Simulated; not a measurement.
# Pulling apart: 1-atom Al bridge, between Al (111) faces with pyramids, part 2 of 7

Aim: conductance and force as the electrodes are drawn apart.

DFT PBE, plane waves, PAW; relaxation of a junction, electrodes held but for their tips (the session's first sound run).

So far. Step 2 (Relaxation of the scattering region, displacement 0 Å): The largest force component on a free atom ends at 0.042 eV/Å, under the limit of 0.05. The apex atoms end 5.58 Å apart, and their nearest bridge atoms lie at 2.79 Å (Al–Al) and 2.79 Å (Al–Al).

## (3) Transmission, displacement 0 Å

This step: DFT PBE, plane waves, PAW; transmission of a junction between electrodes.

The cell is now read as a scatterer between two semi-infinite leads, named by two sites one period apart. The scattering states in its self-consistent potential are matched to the leads' states at each energy. A mesh across the current samples the surface zone of the faces.

input.yaml

```yaml
crystal:
  lattice:
    - [8.570134188, 0.0, 0.0]
    - [4.285067094, 7.4219539206, 0.0]
    - [0.0, 0.0, 25.8079869883]
  atoms:
    - { symbol: Al, position: [0.722222222, 0.722222222, -2.0e-10] }
    - { symbol: Al, position: [0.722222222, 0.055555556, -2.0e-10] }
    - { symbol: Al, position: [0.722222222, 0.388888889, -2.0e-10] }
    - { symbol: Al, position: [0.055555556, 0.722222222, -2.0e-10] }
    - { symbol: Al, position: [0.0555555555, 0.055555556, -2.0e-10] }
    - { symbol: Al, position: [0.0555555555, 0.388888889, -2.0e-10] }
    - { symbol: Al, position: [0.388888889, 0.722222222, -2.0e-10] }
    - { symbol: Al, position: [0.3888888885, 0.055555556, -2.0e-10] }
    - { symbol: Al, position: [0.388888889, 0.388888889, -2.0e-10] }
    - { symbol: Al, position: [0.8333333335, 0.833333333, 0.0903788073] }
    - { symbol: Al, position: [0.833333333, 0.166666667, 0.0903788073] }
    - { symbol: Al, position: [0.833333333, 0.5, 0.0903788073] }
    - { symbol: Al, position: [0.166666667, 0.833333333, 0.0903788073] }
    - { symbol: Al, position: [0.1666666665, 0.166666667, 0.0903788073] }
    - { symbol: Al, position: [0.166666667, 0.5, 0.0903788073] }
    - { symbol: Al, position: [0.5, 0.833333333, 0.0903788073] }
    - { symbol: Al, position: [0.5, 0.166666667, 0.0903788073] }
    - { symbol: Al, position: [0.5, 0.5, 0.0903788073] }
    - { symbol: Al, position: [0.9444444445, 0.944444444, 0.1807576148] }
    - { symbol: Al, position: [0.944444444, 0.277777778, 0.1807576148] }
    - { symbol: Al, position: [0.9444444445, 0.611111111, 0.1807576148] }
    - { symbol: Al, position: [0.277777778, 0.944444444, 0.1807576148] }
    - { symbol: Al, position: [0.277777778, 0.277777778, 0.1807576148] }
    - { symbol: Al, position: [0.277777778, 0.611111111, 0.1807576148] }
    - { symbol: Al, position: [0.6111111115, 0.944444444, 0.1807576148] }
    - { symbol: Al, position: [0.611111111, 0.277777778, 0.1807576148] }
    - { symbol: Al, position: [0.611111111, 0.611111111, 0.1807576148] }
    - { symbol: Al, position: [0.3887236518, 0.3886371701, 0.2651312088] }
    - { symbol: Al, position: [0.7227477119, 0.3886655649, 0.2651150468] }
    - { symbol: Al, position: [0.3887380994, 0.7226893609, 0.2651242567] }
    - { symbol: Al, position: [0.5001883935, 0.4999869946, 0.3466467772] }
    - { symbol: Al, position: [0.5033980838, 0.5, 0.4548105963] }
    - { symbol: Al, position: [0.5001753881, 0.5000130054, 0.5629744154] }
    - { symbol: Al, position: [0.6114132768, 0.6113344351, 0.6445061458] }
    - { symbol: Al, position: [0.2773608219, 0.6113628299, 0.6444899838] }
    - { symbol: Al, position: [0.6114274603, 0.2773106391, 0.6444969359] }
    - { symbol: Al, position: [0.388888889, 0.388888889, 0.7288635778] }
    - { symbol: Al, position: [0.388888889, 0.722222222, 0.7288635778] }
    - { symbol: Al, position: [0.3888888885, 0.055555556, 0.7288635778] }
    - { symbol: Al, position: [0.722222222, 0.388888889, 0.7288635778] }
    - { symbol: Al, position: [0.722222222, 0.722222222, 0.7288635778] }
    - { symbol: Al, position: [0.722222222, 0.055555556, 0.7288635778] }
    - { symbol: Al, position: [0.0555555555, 0.388888889, 0.7288635778] }
    - { symbol: Al, position: [0.055555556, 0.722222222, 0.7288635778] }
    - { symbol: Al, position: [0.0555555555, 0.055555556, 0.7288635778] }
    - { symbol: Al, position: [0.5, 0.5, 0.8192423853] }
    - { symbol: Al, position: [0.5, 0.833333333, 0.8192423853] }
    - { symbol: Al, position: [0.5, 0.166666667, 0.8192423853] }
    - { symbol: Al, position: [0.833333333, 0.5, 0.8192423853] }
    - { symbol: Al, position: [0.8333333335, 0.833333333, 0.8192423853] }
    - { symbol: Al, position: [0.833333333, 0.166666667, 0.8192423853] }
    - { symbol: Al, position: [0.166666667, 0.5, 0.8192423853] }
    - { symbol: Al, position: [0.166666667, 0.833333333, 0.8192423853] }
    - { symbol: Al, position: [0.1666666665, 0.166666667, 0.8192423853] }
    - { symbol: Al, position: [0.611111111, 0.611111111, 0.9096211928] }
    - { symbol: Al, position: [0.6111111115, 0.944444444, 0.9096211928] }
    - { symbol: Al, position: [0.611111111, 0.277777778, 0.9096211928] }
    - { symbol: Al, position: [0.9444444445, 0.611111111, 0.9096211928] }
    - { symbol: Al, position: [0.9444444445, 0.944444444, 0.9096211928] }
    - { symbol: Al, position: [0.944444444, 0.277777778, 0.9096211928] }
    - { symbol: Al, position: [0.277777778, 0.611111111, 0.9096211928] }
    - { symbol: Al, position: [0.277777778, 0.944444444, 0.9096211928] }
    - { symbol: Al, position: [0.277777778, 0.277777778, 0.9096211928] }
kpoints:
  mp_grid: { grid: [4, 4, 1] }
scf:
  occupations: { method: fermi_dirac, width: 0.1 }
hamiltonian:
  xc: pbe
output:
  transmission:
    leads: [[54, 0]]
    e_range: [-0.42, 0.42]
    de: 0.035
    kmesh: [4, 4]
  write_potential: true
  write_density: true
  volumetric_format: npy
```

Launch:

```sh
$ dft run input.yaml --threads 16 --pin off --max-ram 61440MiB --backend cuda --events-out ev --progress --plain --runs-dir out --max-vram 78GiB
```

Numbers of over 12 decimals in the logs are rounded to 6 here.

What it wrote:

```text
[...]
Crystal: 63 atoms, lattice volume = 1641.572 Å³
Basis set: ecut = 420 eV, 32181 PW (Γ)
Bands: 158, of which v1, the nominal top of the filled ones, is band 95 counted from 1 (94 counted from 0)
Symmetry: 2 space group operations
[...]
k-points: 7 of 16 (time reversal used)
[...]
SCF iter   1: F=—  HF=-33851.644078 eV  |F-HF|=—  |Δ(HF+E_count)|=         —  Δρ=2.71e-3  dr2=3.05e0  ethr=1.77e-3  ⟨swp⟩=9.9  Hψ=6801  notcnv=0  defer=31
[...]
SCF iter   9: F=-33851.446116 eV  HF=-33851.446116 eV  |F-HF|=1.88e-8  |Δ(HF+E_count)|=   3.07e-8  Δρ=3.99e-7  dr2=2.39e-8  ethr=5.29e-11  ⟨swp⟩=24.3  Hψ=5254  notcnv=0
SCF 1 converged in 9 iterations: F = -33851.446116 eV  dr2 = 2.39e-8
[...]
transmission: 32 of 320 steps passed
transmission: 82 of 320 steps passed
[...]
transmission: 320 of 320 steps passed
[...]
SCF converged after 9 iterations
[...]
--- Transmission ---
  basis      : 559 plane waves across, 32 finite elements along
  points     : 10, standing for a mesh of 4 x 4
  on the GPU : 10 of these points
  filling    : by the input's occupations and mesh, since the crystals that have channels conduct as metals do. If one of these is a semiconductor, that mesh has misplaced its level
  energies   : 25 from -0.420000 to 0.420000 eV about the Fermi level, 0.035000 eV apart; the leads are filled to 0.000000 eV, and channels, transmission and decay are at 0.000000 eV
  crystal 0  : Al9, at the sites [54, 0], period 2.3325 Å, over 13.99 Å; its Hamiltonian steps by up to 28.8 meV: too much for a lead, lay more layers or, if its atoms are ordered, name the step of that order
    offset         : up to 0.0000 Å between an atom of the period and one for which it stands
    filled         : 8.3 meV under the level at which it is neutral
    channels       : 1.193750e1 a spin
    conductance    : 1.4629e15 S/m² at 300 K; may be off by some 0.0 % by where its bands' edges are placed, 36.9 % from the k-mesh, 0.0 % from the distance to neutral
  junction   : crystal 0 to crystal 0, -0.47 to 23.01 Å
    transmission   : 9.865659e-1 a spin
    conductance    : 1.2339e14 S/m² at 300 K (9.5326e13 on every other point, 1.2404e14 on every other energy)
    error estimate : 0.5 % from the energy spacing and 3.6 % from band edges of the leads and from resonances (wavevectors taken as independent; lower de), 36.5 % from the k-mesh, 13.9 % from the steps of its leads' Hamiltonians or their offsets (lay more layers), 0.7 % from the distance to neutral
    resistance     : 7.4205e-3 Ω µm² beyond half of each lead's own
```

It took 91 s on 1 × NVIDIA GB200 with 16 threads of Arm Neoverse V2, shared host; peak memory 7.7 GiB.

This step gave:

```
energy at zero smearing                                      : -33850.9959 eV
transmission at the energy nearest the Fermi level, one spin : 0.9866
step of the lead's Hamiltonian                               : 28.8 meV
conductance of the junction                                  : 1.013 G₀
conductance of the bulk lead, a 3×3 cell, mean over the mesh : 12.01 G₀
channels of the bulk lead, one spin, mean over the mesh      : 11.94
```

Transmission, one spin against energy, zero at the Fermi level:

```
energy (eV)  transmission, one spin
     -0.420                   0.740
     -0.385                   0.750
     -0.315                   0.782
     -0.280                   0.813
     -0.210                   0.864
     -0.175                   0.896
     -0.140                   0.971
     -0.070                    1.06
     -0.035                   0.960
      0.000                   0.987
      0.035                    1.04
      0.070                    1.11
      0.140                    1.26
      0.175                    1.36
      0.210                    1.50
      0.280                    1.80
      0.315                       2
      0.385                    2.29
      0.420                    2.48
```

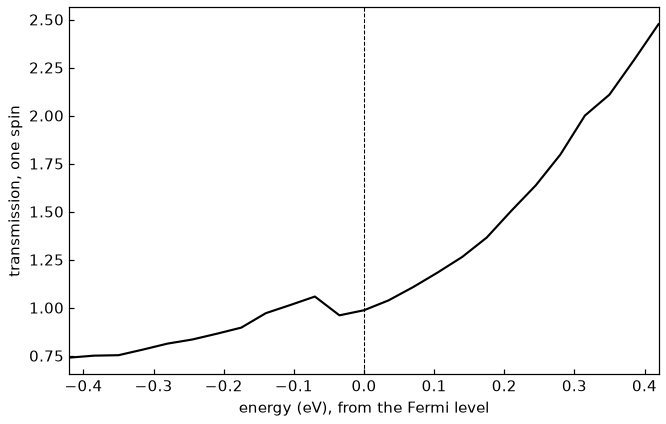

Transmission, one spin against energy.

Table of open channels of the lead, one spin by energy, zero at the Fermi level:

```
energy (eV)  open channels of the lead, one spin
     -0.420                                 10.9
     -0.385                                 10.9
     -0.315                                 10.9
     -0.280                                 10.9
     -0.210                                 12.4
     -0.175                                 12.4
     -0.140                                 12.4
     -0.070                                 11.7
     -0.035                                 12.1
      0.000                                 11.9
      0.035                                 12.1
      0.070                                 12.1
      0.140                                 11.3
      0.175                                 11.3
      0.210                                 12.3
      0.280                                 12.4
      0.315                                 12.8
      0.385                                 12.1
      0.420                                 12.1
```

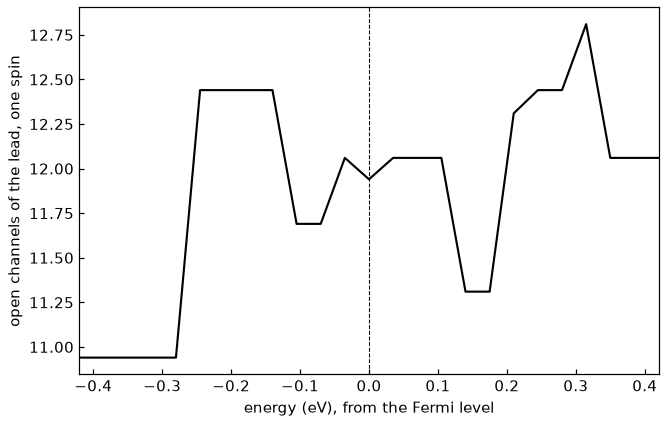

Open channels of the lead, one spin, plotted against energy.

The planar mean of the electrostatic potential energy, less the Fermi level oscillates, so the rows of the table below give means over windows of 2.51 Å about each position, cut where the curve ends. Its maxima inside the range that stand out by 2 % of the span (Å: eV): 1.1: -0.453, 3.4: -0.509, 6.0: 0.750, 10.2: 3.52, 13.2: 3.52, 17.5: 0.764, 19.9: -0.492, 22.2: -0.569, 24.7: -0.496. Its minima: 2.4: -7.34, 4.7: -7.31, 6.7: 0.0784, 11.8: 2.06, 16.8: 0.0794, 18.9: -7.29, 21.1: -7.36, 23.5: -7.36.

Planar mean of the electrostatic potential energy, less the Fermi level against z; means over each step:

```
z (Å)  planar mean of the electrostatic potential energy, less the Fermi level (eV)
 1.25                                                                         -4.77
 3.76                                                                         -4.75
 6.27                                                                        -0.761
 8.79                                                                          2.75
11.29                                                                          2.67
13.80                                                                          3.05
16.31                                                                          1.12
18.82                                                                         -4.17
21.33                                                                         -4.37
23.84                                                                         -4.49
```

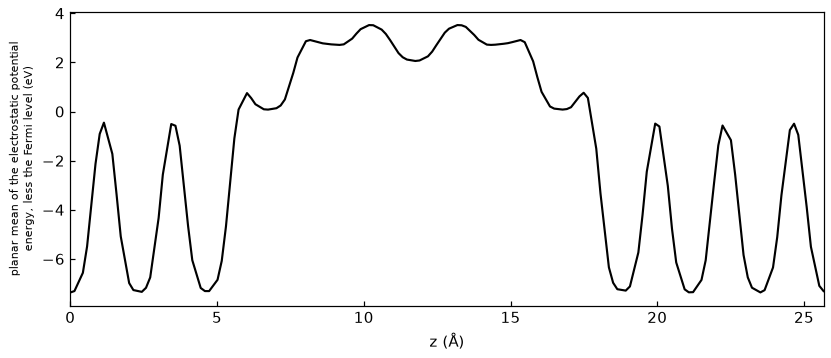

Planar mean of the electrostatic potential energy, less the Fermi level against z.

By hand: the program gives 1.2339 × 10^14 S/m² over the cell's cross-section of 63.61 Å² = 6.361 × 10^-19 m², so one cell conducts 7.848 × 10^-5 S. Divided by G0 = 2e²/h = 7.748 × 10^-5 S this is 1.01 G0, a resistance of 12.7 kΩ.

The conductance is 1.01 G₀. The lead's Hamiltonian steps by 28.8 meV, which the program calls too much for a lead. The largest term of the program's error estimate is 36 %, from the k-mesh.

## (4) Relaxing the junction, displacement 0.3 Å

This step: DFT PBE, plane waves, PAW; relaxation of a junction, electrodes held but for their tips.

The electrodes are moved to a displacement of 0.3 Å, starting from the last relaxed geometry, with the added length put in thirds behind each tip atom and into one gap between the tips; the free atoms then relax.

The cell differs from the one that the last finished run ended in (c 25.808 → 26.108 Å).

input.yaml

```yaml
crystal:
  lattice:
    - [8.570134188, 0.0, 0.0]
    - [4.285067094, 7.4219539206, 0.0]
    - [0.0, 0.0, 26.1079869883]
  atoms:
    - { symbol: Al, position: [0.722222222, 0.722222222, 0.0] }
    - { symbol: Al, position: [0.722222222, 0.055555556, 0.0] }
    - { symbol: Al, position: [0.722222222, 0.388888889, 0.0] }
    - { symbol: Al, position: [0.055555556, 0.722222222, 0.0] }
    - { symbol: Al, position: [0.055555556, 0.055555556, 0.0] }
    - { symbol: Al, position: [0.055555556, 0.388888889, 0.0] }
    - { symbol: Al, position: [0.388888889, 0.722222222, 0.0] }
    - { symbol: Al, position: [0.388888889, 0.055555556, 0.0] }
    - { symbol: Al, position: [0.388888889, 0.388888889, 0.0] }
    - { symbol: Al, position: [0.833333334, 0.833333333, 0.089340288] }
    - { symbol: Al, position: [0.833333333, 0.166666667, 0.089340288] }
    - { symbol: Al, position: [0.833333333, 0.5, 0.089340288] }
    - { symbol: Al, position: [0.166666667, 0.833333333, 0.089340288] }
    - { symbol: Al, position: [0.166666667, 0.166666667, 0.089340288] }
    - { symbol: Al, position: [0.166666667, 0.5, 0.089340288] }
    - { symbol: Al, position: [0.5, 0.833333333, 0.089340288] }
    - { symbol: Al, position: [0.5, 0.166666667, 0.089340288] }
    - { symbol: Al, position: [0.5, 0.5, 0.089340288] }
    - { symbol: Al, position: [0.944444444, 0.944444444, 0.178680577] }
    - { symbol: Al, position: [0.944444444, 0.277777778, 0.178680577] }
    - { symbol: Al, position: [0.944444445, 0.611111111, 0.178680577] }
    - { symbol: Al, position: [0.277777778, 0.944444444, 0.178680577] }
    - { symbol: Al, position: [0.277777778, 0.277777778, 0.178680577] }
    - { symbol: Al, position: [0.277777778, 0.611111111, 0.178680577] }
    - { symbol: Al, position: [0.611111112, 0.944444444, 0.178680577] }
    - { symbol: Al, position: [0.611111111, 0.277777778, 0.178680577] }
    - { symbol: Al, position: [0.611111111, 0.611111111, 0.178680577] }
    - { symbol: Al, position: [0.388723652, 0.38863717, 0.262084656] }
    - { symbol: Al, position: [0.722747712, 0.388665565, 0.26206868] }
    - { symbol: Al, position: [0.388738099, 0.722689361, 0.262077784] }
    - { symbol: Al, position: [0.500188394, 0.499986995, 0.346493796] }
    - { symbol: Al, position: [0.503398084, 0.5, 0.453414733] }
    - { symbol: Al, position: [0.500175388, 0.500013005, 0.564165916] }
    - { symbol: Al, position: [0.611413277, 0.611334435, 0.648591032] }
    - { symbol: Al, position: [0.277360822, 0.61136283, 0.648575056] }
    - { symbol: Al, position: [0.61142746, 0.277310639, 0.648581928] }
    - { symbol: Al, position: [0.388888889, 0.388888889, 0.731979135] }
    - { symbol: Al, position: [0.388888889, 0.722222222, 0.731979135] }
    - { symbol: Al, position: [0.388888889, 0.055555556, 0.731979135] }
    - { symbol: Al, position: [0.722222222, 0.388888889, 0.731979135] }
    - { symbol: Al, position: [0.722222222, 0.722222222, 0.731979135] }
    - { symbol: Al, position: [0.722222222, 0.055555556, 0.731979135] }
    - { symbol: Al, position: [0.055555556, 0.388888889, 0.731979135] }
    - { symbol: Al, position: [0.055555556, 0.722222222, 0.731979135] }
    - { symbol: Al, position: [0.055555556, 0.055555556, 0.731979135] }
    - { symbol: Al, position: [0.5, 0.5, 0.821319423] }
    - { symbol: Al, position: [0.5, 0.833333333, 0.821319423] }
    - { symbol: Al, position: [0.5, 0.166666667, 0.821319423] }
    - { symbol: Al, position: [0.833333333, 0.5, 0.821319423] }
    - { symbol: Al, position: [0.833333334, 0.833333333, 0.821319423] }
    - { symbol: Al, position: [0.833333333, 0.166666667, 0.821319423] }
    - { symbol: Al, position: [0.166666667, 0.5, 0.821319423] }
    - { symbol: Al, position: [0.166666667, 0.833333333, 0.821319423] }
    - { symbol: Al, position: [0.166666667, 0.166666667, 0.821319423] }
    - { symbol: Al, position: [0.611111111, 0.611111111, 0.910659712] }
    - { symbol: Al, position: [0.611111112, 0.944444444, 0.910659712] }
    - { symbol: Al, position: [0.611111111, 0.277777778, 0.910659712] }
    - { symbol: Al, position: [0.944444445, 0.611111111, 0.910659712] }
    - { symbol: Al, position: [0.944444444, 0.944444444, 0.910659712] }
    - { symbol: Al, position: [0.944444444, 0.277777778, 0.910659712] }
    - { symbol: Al, position: [0.277777778, 0.611111111, 0.910659712] }
    - { symbol: Al, position: [0.277777778, 0.944444444, 0.910659712] }
    - { symbol: Al, position: [0.277777778, 0.277777778, 0.910659712] }
kpoints:
  mp_grid: { grid: [2, 2, 1] }
scf:
  occupations: { method: fermi_dirac, width: 0.1 }
hamiltonian:
  xc: pbe
relax:
  constraints:
    - { sites: [0, 1, 2, 3, 4, 5, 6, 7, 8, 9, 10, 11, 12, 13, 14, 15, 16, 17, 18, 19, 20, 21, 22, 23, 24, 25, 26, 36, 37, 38, 39, 40, 41, 42, 43, 44, 45, 46, 47, 48, 49, 50, 51, 52, 53, 54, 55, 56, 57, 58, 59, 60, 61, 62] }
  f_tol: 0.05
  max_steps: 45
```

What it wrote:

```text
[...]
Crystal: 63 atoms, lattice volume = 1660.654 Å³
Basis set: ecut = 420 eV, 32553 PW (Γ), exchange–correlation on 120×120×360 points (8 copies of the dense FFT grid, shifted against one another)
Bands: 158, of which v1, the nominal top of the filled ones, is band 95 counted from 1 (94 counted from 0)
Symmetry: 1 space group operations
[...]
k-points: 4
[...]
- { symbol: Al, position: [0.722222, 0.388889, 0.0] }
    - { symbol: Al, position: [0.055556, 0.722222222, 0.0] }
    - { symbol: Al, position: [0.055556, 0.055556, 0.0] }
    - { symbol: Al, position: [0.055556, 0.388889, 0.0] }
    - { symbol: Al, position: [0.388888889, 0.722222222, 0.0] }
    - { symbol: Al, position: [0.388889, 0.055556, 0.0] }
[...]
- { symbol: Al, position: [0.944444, 0.277777778, 0.910660] }
    - { symbol: Al, position: [0.277778, 0.611111111, 0.910660] }
    - { symbol: Al, position: [0.277778, 0.944444, 0.910660] }
    - { symbol: Al, position: [0.277778, 0.277777778, 0.910660] }
[key lines of the parts left out:]
SCF converged after 6 iterations
```

The job ended after 1.9 s (1 × NVIDIA GB200 with 16 threads; peak memory 1.3 GiB).

Step by step:

```
step  energy less that of the first step (eV)  largest force component (eV/Å)
   1                                   0.0000                          0.4834
   2                                  -0.0280                          0.0936
   3                                  -0.0315                          0.0468
```

The atoms that moved most (Å):

```
atom      dx      dy      dz  length
Al31  -0.001   0.000  -0.064   0.064
Al33  -0.001   0.000   0.056   0.056
Al32  -0.014   0.000   0.022   0.026
Al34  -0.005  -0.002  -0.009   0.010
Al36   0.000   0.005  -0.009   0.010
Al35   0.004  -0.003  -0.008   0.010
Al29  -0.004   0.002   0.007   0.008
Al30   0.000  -0.004   0.007   0.008
```

By hand: the energy changes by +0.1538 eV over 0.30 Å, a mean force of 0.513 eV/Å × 1.602 = 0.82 nN, on the relaxations' thin mesh.

The largest force component on a free atom ends at 0.047 eV/Å, under the limit of 0.05. The apex atoms end 5.80 Å apart, and their nearest bridge atoms lie at 2.88 Å (Al–Al) and 2.93 Å (Al–Al).

(Continued in part 3 of 7.)

[Logs are printed without paths, hosts, clocks, repeated set-up lines and the standing remarks that a program may print on its own settings, such as how far it seeks lower states.]

[Hosts, paths, dates, database ids (printed as entryN), source tags and the programs' standing remarks are cut or masked in the printed files.]
